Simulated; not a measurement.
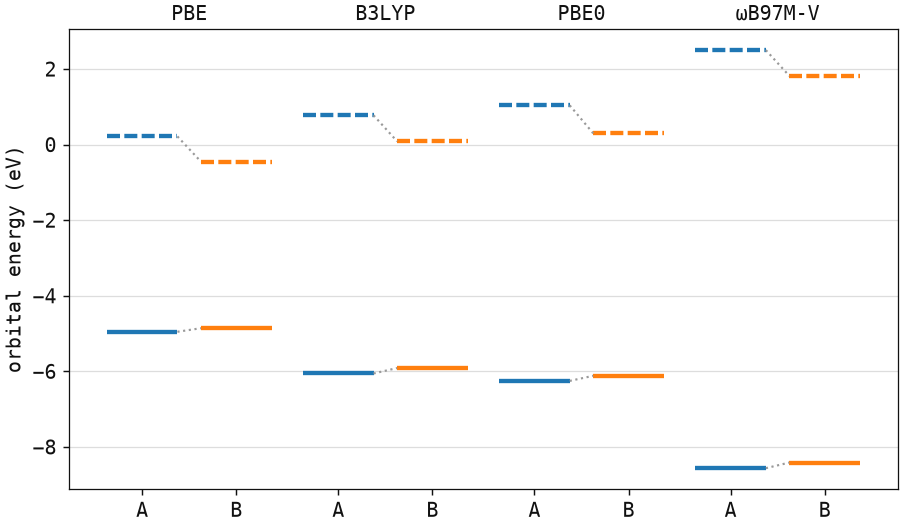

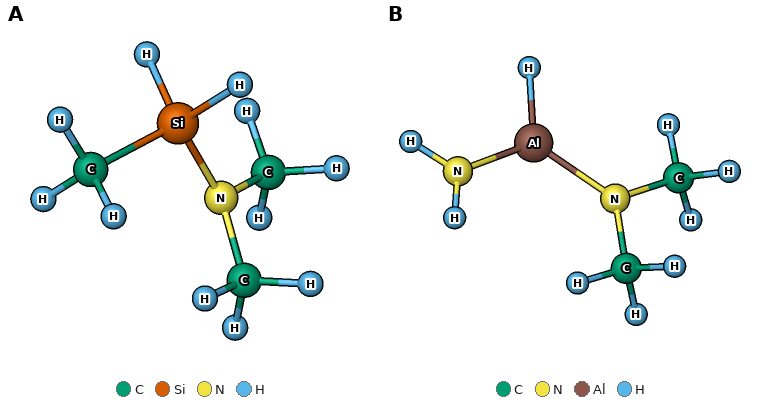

One change: A, C₃H₁₁NSi (SMILES C[SiH2]N(C)C), becomes B, C₂H₉AlN₂ (SMILES C[N](C)[AlH][NH2]). CH₅Si (bound through Si) on N is replaced by AlNH₃ (bound through Al). HOMO (solid) and LUMO (dashed) computed in def2-TZVPP at PBE0-D4/def2-TZVP geometries, both minima by their frequencies, gas phase. Empty levels above zero depend strongly on the basis.

### What does the change do to HOMO and LUMO?

PBE: the HOMO rises by 0.09 eV, the LUMO falls by 0.67 eV, and the separation goes from 5.17 to 4.41 eV. B3LYP: the HOMO rises by 0.14 eV, the LUMO falls by 0.69 eV, and the separation goes from 6.83 to 6.00 eV. PBE0: the HOMO rises by 0.13 eV, the LUMO falls by 0.74 eV, and the separation goes from 7.29 to 6.42 eV. ωB97M-V: the HOMO rises by 0.15 eV, the LUMO falls by 0.68 eV, and the separation goes from 11.06 to 10.23 eV.

### Do the functionals agree on the effect?

They agree on the direction for both levels; the HOMO shift lies between 0.09 and 0.15 eV and the LUMO shift between −0.74 and −0.67 eV, while the separations themselves differ by up to 5.9 eV between functionals.

Known limits of this run: one conformer of each flexible molecule.
